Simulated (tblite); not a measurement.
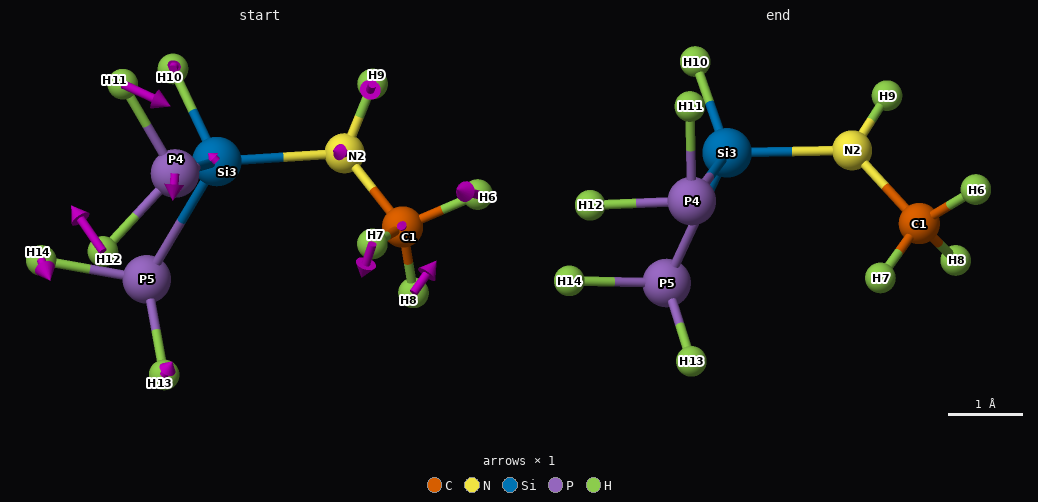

The structure of CH₉NP₂Si (charge +1, multiplicity 2) before (left) and after (right) a relaxation, at one scale. The purple arrows give the displacements, at their true length.

A ball-and-stick model, seen from a free direction.

Theory: GFN2-xTB geometry optimisation, gas phase in tblite 0.8.0. 

> Summarise the run.

H12 moves most after the best rigid fit: 0.82 Å. By element the largest moves are H 0.82 Å, P 0.38 Å, N 0.26 Å, Si 0.17 Å, C 0.10 Å. Near-neighbour distances that change, for instance: Si3–P5 2.213 → 2.315 Å, P4–H11 1.462 → 1.393 Å, Si3–P4 2.231 → 2.292 Å, N2–Si3 1.764 → 1.706 Å. Bond angles that change, for instance: P4–Si3–H10 105.7° → 125.7°, Si3–P4–H11 108.3° → 95.2°, H13–P5–H14 106.6° → 94.0°. Over 130 geometry steps the energy falls by 21.6 kcal/mol.

Cost: the GFN2-xTB geometry optimisation behind this (14 atoms in its input) took 3 s (wall time) on one thread of AMD EPYC, with a peak memory of 0.18 GiB. The host was shared with other jobs.
